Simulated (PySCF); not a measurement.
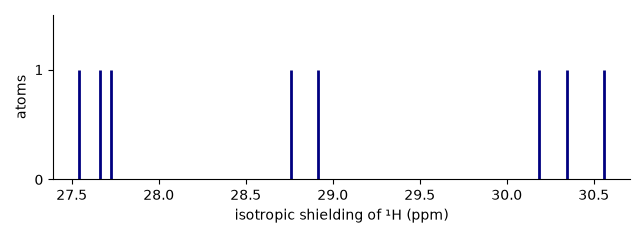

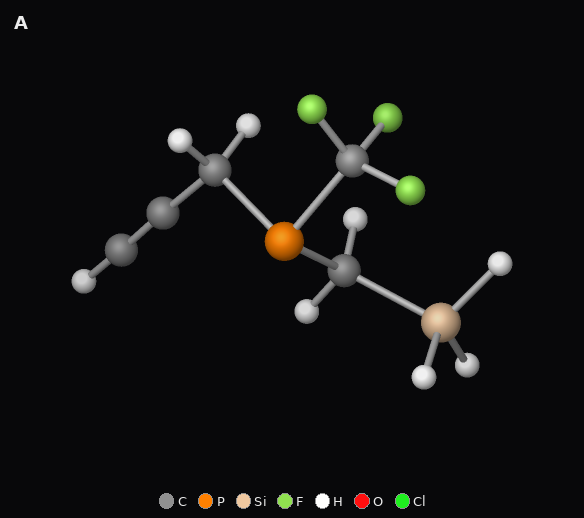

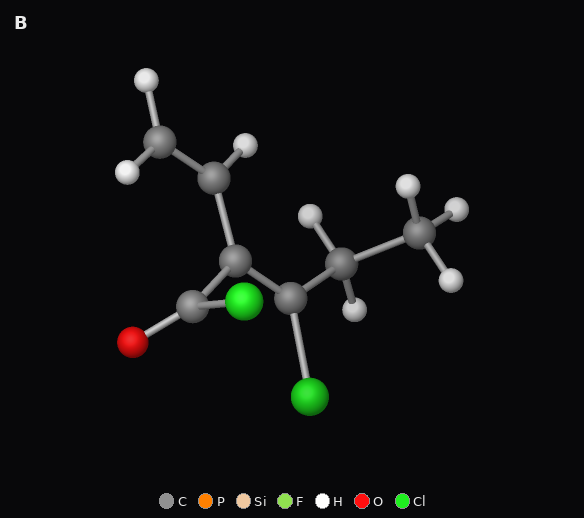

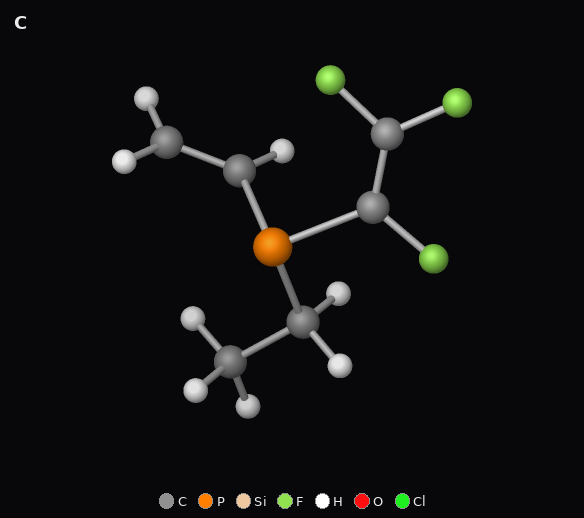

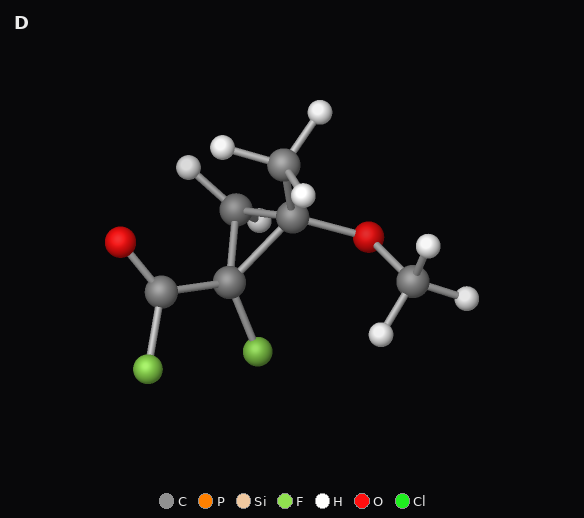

The sticks are computed shieldings of one of the molecules, for one fixed geometry (GFN2-xTB) with near-equal lines merged to their mean. Low shielding means a high chemical shift. Method: GIAO PBE0/pcSseg-1 NMR shielding, non-relativistic, gas phase (PySCF 2.14.0).

### Match the spectrum to a structure.

A, `C#CCP(C[SiH3])C(F)(F)F`. Its 8 H atoms give lines at 27.54, 27.66, 27.72, 28.76, 28.92, 30.18, 30.35, 30.56 ppm.

The geometry is semi-empirical. Around P, Si such bond lengths and angles can be off by a tenth of an ångström or more and by several degrees, and values that hang on the shape move with them.

Run times: 4 timed runs behind this (PBE0/pcSseg-1 NMR shielding; inputs of 18 atoms) took 1.7 to 2.2 min of wall time each, on one thread (processor not recorded).
